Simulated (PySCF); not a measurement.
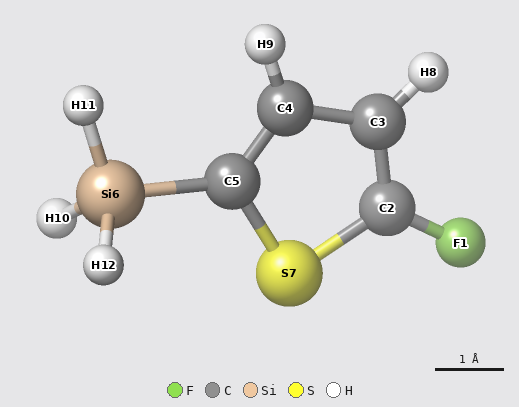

Starting structure of C4H5FSSi. Style: ball-and-stick. Shown at a tilt.

The start comes from GFN2-xTB. Its atoms were then displaced at random by about 0.01 Å.

Method: PBE0-D3(BJ)/def2-SVP geometry optimisation, gas phase in PySCF 2.14.0, density-fitted response routines.

```xyz
12

F    -3.1417    1.1946   -0.7520
C    -2.0078    0.6460   -0.4260
C    -1.8549   -0.5761    0.1260
C    -0.4326   -0.8441    0.3434
C     0.3746    0.1430   -0.0563
Si    2.2472    0.2242    0.0450
S    -0.5085    1.4860   -0.7029
H    -2.6285   -1.2312    0.3732
H    -0.1124   -1.7583    0.8003
H     2.7815    0.3788   -1.2958
H     2.6758   -1.0485    0.6472
H     2.6469    1.3573    0.8888
```

Q: Predict the outcome.

A: H10 moves most after the best rigid fit: 0.077 Å. By element the largest moves are H 0.077 Å, S 0.050 Å, C 0.043 Å, F 0.037 Å, Si 0.011 Å. Near-neighbour distances that change, for instance: C3–H8 1.043 → 1.090 Å, Si6–H10 1.452 → 1.494 Å, C4–C5 1.336 → 1.378 Å, C3–C4 1.464 → 1.422 Å. Among the angles between lasting bonds that change: Si6–C5–S7 119.7° → 122.8°, C5–C4–H9 125.3° → 122.4°, C5–Si6–H10 108.8° → 111.4°. Over 6 geometry steps the energy falls by 17.1 kJ/mol. Cost: 32 s on 1 thread of Intel(R) Xeon(R) 6975P-C (shared host).

Final geometry:

```xyz
12

F    -3.1777    1.1979   -0.7620
C    -2.0291    0.6435   -0.4329
C    -1.8420   -0.5824    0.1382
C    -0.4581   -0.8343    0.3466
C     0.3751    0.1854   -0.0608
Si    2.2367    0.2237    0.0480
S    -0.5551    1.4942   -0.7197
H    -2.6601   -1.2569    0.3896
H    -0.0790   -1.7563    0.7919
H     2.8580    0.3798   -1.3020
H     2.6604   -1.0753    0.6489
H     2.7105    1.3523    0.9053
```

After the run, drawn alike:

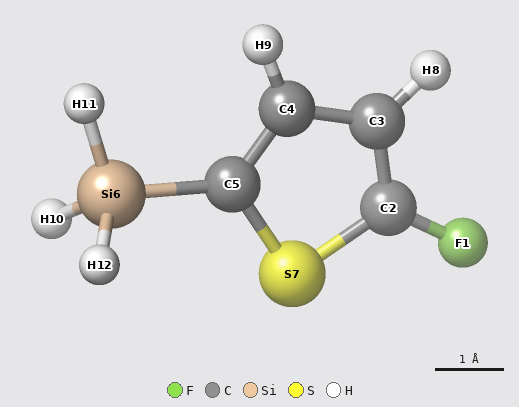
